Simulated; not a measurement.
# Changing one interface of ZrN/WS2/TaN, part 5 of 8

Aim: how does a layer inserted at one face change the conductance of ZrN/WS2/TaN? The lower electrode is ZrN rock salt(111), the upper one TaN rock salt(111); the barrier is WS2 3R layers (two layers in the relaxed core). In the first transport cell, after relaxation, the nearest pair of electrode and barrier is N–S at 3.37 Å, at a slant, too long for a bond, at the lower face and Ta–S at 2.66 Å, at a slant, at the upper one. A gap without bonds adds to the barrier. Added layers are forced onto the same net, whatever their own spacing. All share a net of side 3.253 Å, which strains the lower electrode by +0.0 %, the upper one by +4.1 % and the barrier by +2.6 %, against typed lattice constants near PBE's. The first steps treat the bulk electrodes alone.

PBE+D3(BJ) DFT, plane waves, PAW files (the session's first sound run).

So far, transmission at the Fermi level (a spin, zone mean): step 5 (the open system: T(E), inserted clean, atomic planes in the barrier 6) 0.0147; step 6 (conductance, inserted clean, atomic planes in the barrier 6) 0.00393. Also channels of the lower lead: step 5 1.38; step 6 1.37.

**7. Relaxation, 16 atoms, inserted 2 monolayer of Ta at the left face**

This step: PBE+D3(BJ) DFT, plane waves, PAW files.

System of this step: ZrN/2 monolayer of Ta/WS2/TaN. The cell holds 16 atoms: 2 Zr, 4 N, 4 Ta, 4 S and 2 W. Its edges and angles: a = 3.253 Å, b = 3.253 Å, c = 42.845 Å, α = 90.0°, β = 90.0°, γ = 120.0°. Vacuum lies along c.

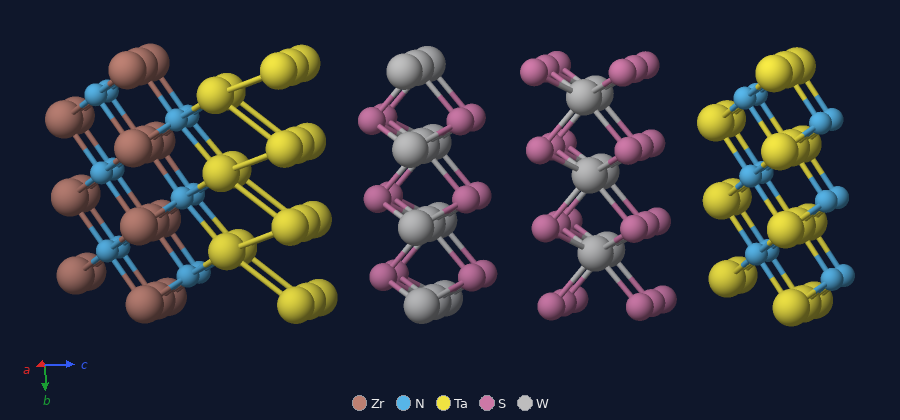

The cell of this step (zirconium pink, nitrogen blue, tantalum yellow, sulfur pink, tungsten light grey). Bonds to atoms that aren't drawn are left out. 2×3×1 cells are drawn. Some periodic images of atoms are drawn too.

The new interface needs a relaxation of its own, since bond lengths at the faces set the dipole and the overlap. A short slab in vacuum serves: only the barrier and the layers next to it are taken over, and later cells can add or drop layers in the barrier's middle. The dipole correction removes the field that unlike faces would set up across the vacuum. Dispersion is added because the sheets are held by van der Waals forces.

Contents of input.yaml:

```yaml
crystal:
  lattice:
    - [3.253, 0.0, 0.0]
    - [-1.6265, 2.8171806385, 0.0]
    - [0.0, 0.0, 42.8453602629]
  atoms:
    - { symbol: Zr, position: [0.33333333, 0.66666667, 0.1867180005] }
    - { symbol: "N", position: [0.66666667, 0.33333333, 0.2177089261] }
    - { symbol: Zr, position: [0.0, 0.0, 0.2486998516] }
    - { symbol: "N", position: [0.33333333, 0.66666667, 0.2796907772] }
    - { symbol: Ta, position: [0.66666667, 0.33333333, 0.3167728122] }
    - { symbol: Ta, position: [0.0, 0.0, 0.3739085203] }
    - { symbol: S, position: [0.33333333, 0.66666667, 0.4415937955] }
    - { symbol: W, position: [0.0, 0.0, 0.4782372031] }
    - { symbol: S, position: [0.33333333, 0.66666667, 0.5148806107] }
    - { symbol: S, position: [0.0, 0.0, 0.5855222543] }
    - { symbol: W, position: [0.66666667, 0.33333333, 0.6221656619] }
    - { symbol: S, position: [0.0, 0.0, 0.6588090695] }
    - { symbol: Ta, position: [0.33333333, 0.66666667, 0.7264943447] }
    - { symbol: "N", position: [0.66666667, 0.33333333, 0.7554235629] }
    - { symbol: Ta, position: [0.0, 0.0, 0.7843527812] }
    - { symbol: "N", position: [0.33333333, 0.66666667, 0.8132819995] }
kpoints:
  mp_grid: { grid: [8, 8, 1] }
scf:
  occupations: { method: fermi_dirac, width: 0.1 }
  max_iter: 150
hamiltonian:
  xc: pbe
  dispersion: d3bj
efield:
  axis: 3
  dipole_correction: true
relax:
  f_tol: 0.04
  max_steps: 60
output:
  forces: true
```

Started as:

```bash
$ dft run input.yaml --threads 4 --pin off --max-ram 10240MiB --backend cpu --events-out ev --progress --plain --runs-dir out
```

Numbers of over 12 decimals in the logs are rounded to 6 here.

The program printed:

```text
[...]
Crystal: 16 atoms, lattice volume = 392.647 Å³
Basis set: ecut = 420 eV, 7847 PW (Γ), exchange–correlation on 48×48×576 points (8 copies of the dense FFT grid, shifted against one another)
Bands: 90, of which v1, the nominal top of the filled ones, is band 74 counted from 1 (73 counted from 0)
Symmetry: 6 space group operations
[...]
k-points: 10 of 64 (time reversal used)
[...]
SCF iter   1: F=—  HF=-74024.407895 eV  |F-HF|=—  |Δ(HF+E_count)|=         —  Δρ=9.09e-3  dr2=1.02e1  ethr=1.77e-3  p=-0.091 e·Å  D=-4.21e-2 V/Å  ΔV_dip=1.80 eV  dr2_dipole=5.32e0  V_vac-E_F(+/−)=6.79/5.00 eV  ⟨swp⟩=8.1  Hψ=4461  notcnv=0
[...]
SCF iter   9: F=-74024.176992 eV  HF=-74024.176993 eV  |F-HF|=1.26e-6  |Δ(HF+E_count)|=   2.12e-6  Δρ=1.52e-5  dr2=2.65e-6  ethr=2.70e-8  p=-0.166 e·Å  D=-7.65e-2 V/Å  ΔV_dip=3.28 eV  dr2_dipole=2.43e-7  V_vac-E_F(+/−)=7.64/4.36 eV  ⟨swp⟩=5.0  Hψ=2934  notcnv=0
[...]
SCF 1 converged in 9 iterations: F = -74024.176992 eV  dr2 = 2.65e-6
[...]
relax step   1: F+E_penalty+E_count = -74024.17699165 eV  Δ(F+E_penalty+E_count) = +0.000e0 eV  max|allowed force component| = 4.538e0 eV/Å  Δτ_max = 0.0000 Å  (9 SCF iters, dr2 threshold 4.00e-5 eV, accepted)
[...]
SCF iter   7: F=-74025.590978 eV  HF=-74025.591059 eV  |F-HF|=8.11e-5  |Δ(HF+E_count)|=   1.52e-5  Δρ=5.23e-5  dr2=7.46e-5  ethr=6.76e-8  p=-0.095 e·Å  D=-4.36e-2 V/Å  ΔV_dip=1.87 eV  dr2_dipole=1.81e-5  V_vac-E_F(+/−)=6.21/4.35 eV  ⟨swp⟩=4.0  Hψ=3557  notcnv=0
[...]
SCF 2 converged in 7 iterations: F = -74025.590978 eV  dr2 = 7.46e-5
relax step   2: F+E_penalty+E_count = -74025.59097818 eV  Δ(F+E_penalty+E_count) = -1.414e0 eV  max|allowed force component| = 1.255e0 eV/Å  Δτ_max = 0.2000 Å  (7 SCF iters, dr2 threshold 1.00e-4 eV, accepted)
[...]
SCF iter   8: F=-74026.017462 eV  HF=-74026.017521 eV  |F-HF|=5.91e-5  |Δ(HF+E_count)|=   3.53e-6  Δρ=3.26e-5  dr2=3.61e-5  ethr=6.65e-8  p=-0.073 e·Å  D=-3.36e-2 V/Å  ΔV_dip=1.44 eV  dr2_dipole=2.95e-5  V_vac-E_F(+/−)=5.79/4.35 eV  ⟨swp⟩=3.8  Hψ=3419  notcnv=0
[...]
SCF 3 converged in 8 iterations: F = -74026.017462 eV  dr2 = 3.61e-5
[...]
relax step   3: F+E_penalty+E_count = -74026.01746214 eV  Δ(F+E_penalty+E_count) = -4.265e-1 eV  max|allowed force component| = 3.728e-1 eV/Å  Δτ_max = 0.1959 Å  (8 SCF iters, dr2 threshold 9.84e-5 eV, accepted)
[... from here on, the SCF cycles and remarks between the steps are left out ...]
relax step   4: F+E_penalty+E_count = -74026.18772542 eV  Δ(F+E_penalty+E_count) = -1.703e-1 eV  max|allowed force component| = 4.835e-1 eV/Å  Δτ_max = 0.1925 Å  (9 SCF iters, dr2 threshold 1.06e-5 eV, accepted)
relax step   5: F+E_penalty+E_count = -74026.43973968 eV  Δ(F+E_penalty+E_count) = -2.520e-1 eV  max|allowed force component| = 8.432e-1 eV/Å  Δτ_max = 0.1950 Å  (8 SCF iters, dr2 threshold 2.06e-5 eV, accepted)
relax step   6: F+E_penalty+E_count = -74026.83226689 eV  Δ(F+E_penalty+E_count) = -3.925e-1 eV  max|allowed force component| = 8.600e-1 eV/Å  Δτ_max = 0.1949 Å  (7 SCF iters, dr2 threshold 1.00e-4 eV, accepted)
relax step   7: F+E_penalty+E_count = -74027.33243476 eV  Δ(F+E_penalty+E_count) = -5.002e-1 eV  max|allowed force component| = 1.494e0 eV/Å  Δτ_max = 0.1948 Å  (6 SCF iters, dr2 threshold 1.00e-4 eV, accepted)
relax step   8: F+E_penalty+E_count = -74027.84560132 eV  Δ(F+E_penalty+E_count) = -5.132e-1 eV  max|allowed force component| = 5.749e-1 eV/Å  Δτ_max = 0.1946 Å  (6 SCF iters, dr2 threshold 1.00e-4 eV, accepted)
relax step   9: F+E_penalty+E_count = -74027.96775706 eV  Δ(F+E_penalty+E_count) = -1.222e-1 eV  max|allowed force component| = 8.507e-1 eV/Å  Δτ_max = 0.1949 Å  (6 SCF iters, dr2 threshold 4.89e-5 eV, accepted)
relax step  10: F+E_penalty+E_count = -74028.03394827 eV  Δ(F+E_penalty+E_count) = -6.619e-2 eV  max|allowed force component| = 6.557e-2 eV/Å  Δτ_max = 0.1522 Å  (6 SCF iters, dr2 threshold 1.00e-4 eV, accepted)
relax step  11: F+E_penalty+E_count = -74028.07247007 eV  Δ(F+E_penalty+E_count) = -3.852e-2 eV  max|allowed force component| = 2.767e-1 eV/Å  Δτ_max = 0.1952 Å  (11 SCF iters, accepted)
relax step  12: F+E_penalty+E_count = -74028.12252959 eV  Δ(F+E_penalty+E_count) = -5.006e-2 eV  max|allowed force component| = 2.265e-1 eV/Å  Δτ_max = 0.1951 Å  (9 SCF iters, dr2 threshold 4.78e-6 eV, accepted)
relax step  13: F+E_penalty+E_count = -74028.17266662 eV  Δ(F+E_penalty+E_count) = -5.014e-2 eV  max|allowed force component| = 1.765e-1 eV/Å  Δτ_max = 0.1950 Å  (8 SCF iters, dr2 threshold 3.44e-5 eV, accepted)
relax step  14: F+E_penalty+E_count = -74028.20336811 eV  Δ(F+E_penalty+E_count) = -3.070e-2 eV  max|allowed force component| = 5.201e-2 eV/Å  Δτ_max = 0.1952 Å  (8 SCF iters, dr2 threshold 1.89e-5 eV, accepted)
relax step  15: F+E_penalty+E_count = -74028.20047233 eV  Δ(F+E_penalty+E_count) = +2.896e-3 eV  max|allowed force component| = 2.647e-1 eV/Å  Δτ_max = 0.0946 Å  (10 SCF iters, rejected (line search))
relax step  16: F+E_penalty+E_count = -74028.20331040 eV  Δ(F+E_penalty+E_count) = +5.771e-5 eV  max|allowed force component| = 1.671e-1 eV/Å  Δτ_max = 0.0473 Å  (10 SCF iters, rejected (line search))
relax step  17: F+E_penalty+E_count = -74028.20337318 eV  Δ(F+E_penalty+E_count) = -5.073e-6 eV  max|allowed force component| = 5.203e-2 eV/Å  Δτ_max = 0.0000 Å  (9 SCF iters, accepted)
relax step  18: F+E_penalty+E_count = -74028.20329239 eV  Δ(F+E_penalty+E_count) = +8.079e-5 eV  max|allowed force component| = 1.298e-1 eV/Å  Δτ_max = 0.0109 Å  (6 SCF iters, rejected (line search))
relax step  19: F+E_penalty+E_count = -74028.20395915 eV  Δ(F+E_penalty+E_count) = -5.860e-4 eV  max|allowed force component| = 2.491e-2 eV/Å  Δτ_max = 0.0053 Å  (6 SCF iters, accepted)
[...]
SCF iter   9: F=-74028.205350 eV  HF=-74028.205350 eV  |F-HF|=3.54e-8  |Δ(HF+E_count)|=   4.62e-8  Δρ=2.12e-6  dr2=8.16e-8  ethr=6.76e-11  p=-0.077 e·Å  D=-3.53e-2 V/Å  ΔV_dip=1.51 eV  dr2_dipole=1.05e-8  V_vac-E_F(+/−)=5.88/4.37 eV  ⟨swp⟩=4.1  Hψ=4027  notcnv=0
SCF 20 converged in 9 iterations: F = -74028.205350 eV  dr2 = 8.16e-8
relax step  20: F+E_penalty+E_count = -74028.20534981 eV  Δ(F+E_penalty+E_count) = -1.391e-3 eV  max|allowed force component| = 1.712e-2 eV/Å  Δτ_max = 0.0483 Å  (9 SCF iters, accepted)
SCF converged after 9 iterations
Free energy (F): -74028.205350 eV
[...]
Internal energy: -74027.922955 eV  (E = F + TS)
E sigma→0 (E₀):  -74028.064152 eV
Entropy (-TS):   -0.282395 eV (-17.650 meV/atom)
Fermi energy:    7.552191 eV
Dipole field:    D = -0.035415 V/Å  (p = -0.076846 e·Å, saw-weighted, corrected)
Work function:   Φ+ = 5.8799 eV   Φ− = 4.3625 eV
[...]
--- Forces (eV/Å), atoms counted from 1 ---
  atom   1  Zr     0.00000000    -0.00000000     0.00219417
  atom   2  N      0.00000000     0.00000000     0.00949899
  atom   3  Zr     0.00000000     0.00000000     0.00591205
  atom   4  N      0.00000000     0.00000000    -0.00233472
  atom   5  Ta     0.00000000     0.00000000    -0.01711807
  atom   6  Ta    -0.00000000    -0.00000000     0.00873803
  atom   7  S      0.00000000    -0.00000000    -0.00696615
  atom   8  W      0.00000000    -0.00000000     0.00090346
  atom   9  S      0.00000000     0.00000000    -0.00300523
  atom  10  S      0.00000000     0.00000000     0.00091763
  atom  11  W     -0.00000000    -0.00000000     0.00518009
  atom  12  S      0.00000000    -0.00000000     0.00035362
  atom  13  Ta    -0.00000000    -0.00000000     0.00526578
  atom  14  N      0.00000000     0.00000000    -0.00961108
  atom  15  Ta     0.00000000    -0.00000000    -0.00130250
  atom  16  N      0.00000000    -0.00000000     0.00141525
  max |Σ_I F_I| component: 4.13e-5 eV/Å
--- Relaxed structure (20 steps of the walk, 17 accepted, 0 SCFs on fresh bases) ---
  F+E_penalty+E_count = -74028.20534981 eV   max|allowed force component| = 1.712e-2 eV/Å
  atoms:
    - { symbol: Zr, position: [0.333333, 0.666667, 0.225223] }
    - { symbol: N, position: [0.666667, 0.333333, 0.254473] }
    - { symbol: Zr, position: [6.900572589527099e-17, -2.949029909160661e-17, 0.284607] }
    - { symbol: N, position: [0.333333, 0.666667, 0.316352] }
    - { symbol: Ta, position: [0.666667, 0.333333, 0.343394] }
    - { symbol: Ta, position: [3.7395032804178715e-17, -2.949029909160571e-17, 0.396845] }
    - { symbol: S, position: [0.333333, 0.666667, 0.434433] }
    - { symbol: W, position: [-3.2900654359133426e-17, -2.949029909160571e-17, 0.472330] }
    - { symbol: S, position: [0.333333, 0.666667, 0.507686] }
    - { symbol: S, position: [-4.724775664630567e-17, -2.949029909160577e-17, 0.573728] }
    - { symbol: W, position: [0.666667, 0.333333, 0.608526] }
    - { symbol: S, position: [-4.037198539022926e-17, -2.9490299091605776e-17, 0.649836] }
    - { symbol: Ta, position: [0.333333, 0.666667, 0.693792] }
    - { symbol: N, position: [0.666667, 0.333333, 0.720463] }
    - { symbol: Ta, position: [-9.866818381067487e-17, -2.949029909160459e-17, 0.751460] }
    - { symbol: N, position: [0.333333, 0.666667, 0.771111] }
```

Elapsed: 2.4 min, on 4 threads of Arm Neoverse V2, shared host; peak memory 1.2 GiB; 9.5 min of CPU time.

Relaxation path:

```
step  energy less that of the first step (eV)  largest force component (eV/Å)
   1                                   0.0000                          4.5381
   2                                  -1.4140                          1.2546
   3                                  -1.8405                          0.3728
   4                                  -2.0107                          0.4835
   5                                  -2.2627                          0.8432
   6                                  -2.6553                          0.8600
   7                                  -3.1554                          1.4944
   8                                  -3.6686                          0.5749
   9                                  -3.7908                          0.8507
  10                                  -3.8570                          0.0656
  11                                  -3.8955                          0.2767
  12                                  -3.9455                          0.2265
  13                                  -3.9957                          0.1765
  14                                  -4.0264                          0.0520
  15                                  -4.0235                          0.2647
  16                                  -4.0263                          0.1671
  17                                  -4.0264                          0.0520
  18                                  -4.0263                          0.1298
  19                                  -4.0270                          0.0249
  20                                  -4.0284                          0.0171
```

Relaxation steps 15, 16, 18 were tried and not accepted.

The run keeps the 6 symmetry operations that it works with, so distortions that break them were not tested.

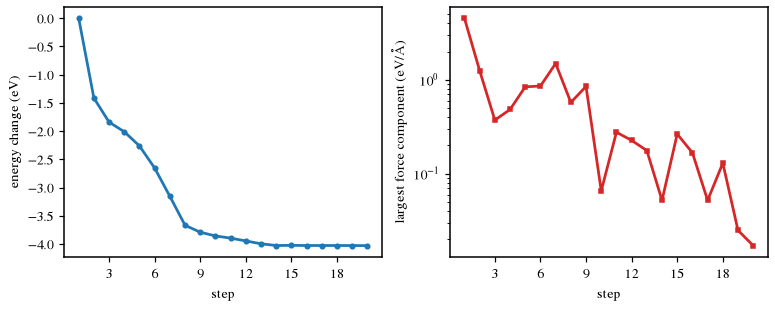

Energy and largest force along the relaxation.

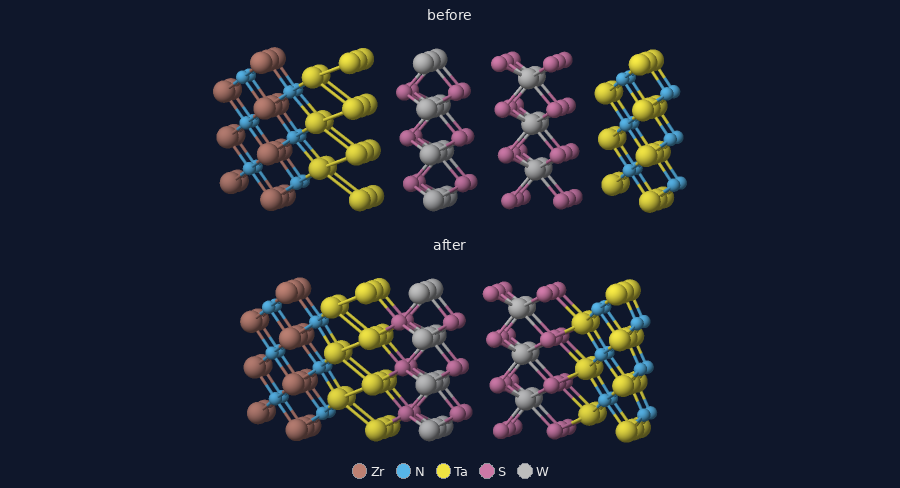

The structure before and after the relaxation, drawn at the same scale. Bonds to atoms that aren't drawn are left out.

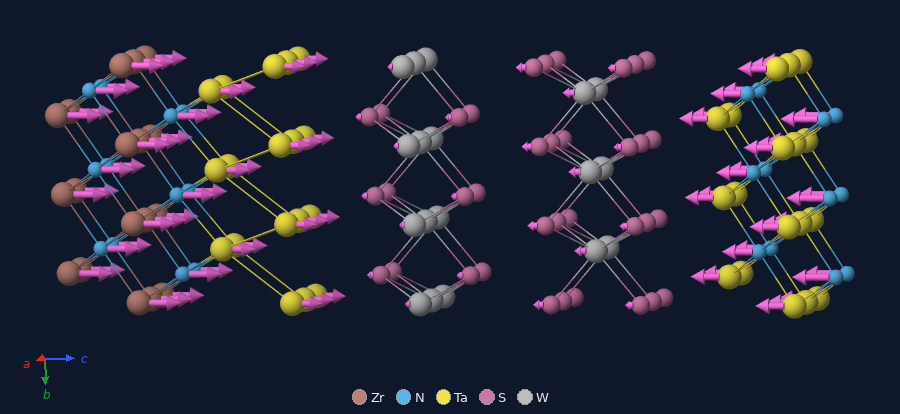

Displacements in the relaxation, scaled; the longest in the cell stands for 1.81 Å. Bonds to atoms that aren't drawn are left out. 2×3×1 cells are drawn. Some periodic images of atoms are drawn too.

The atoms that moved most (Å):

```csv
atom,dx,dy,dz,length
N16,0.000,0.000,-1.807,1.807
Zr1,0.000,0.000,1.650,1.650
N2,0.000,0.000,1.575,1.575
N4,0.000,0.000,1.571,1.571
Zr3,0.000,0.000,1.538,1.538
N14,0.000,0.000,-1.498,1.498
Ta15,0.000,0.000,-1.409,1.409
Ta13,0.000,0.000,-1.401,1.401
```

Numbers from this step:

* free energy: -74028.2053 eV
* Fermi energy: 7.552 eV

The largest force component on a free atom ends at 0.017 eV/Å. At one or more of this run's solves the program warned of density in the dipole ramp over its bound, where dipole, forces and levels can be off.

(Continued in part 6 of 8.)

[Logs are printed without paths, hosts, clocks, repeated set-up lines and the standing remarks that a program may print on its own settings, such as how far it seeks lower states.]

[Hosts, paths, dates, database ids (printed as entryN), source tags and the programs' standing remarks are cut or masked in the printed files.]
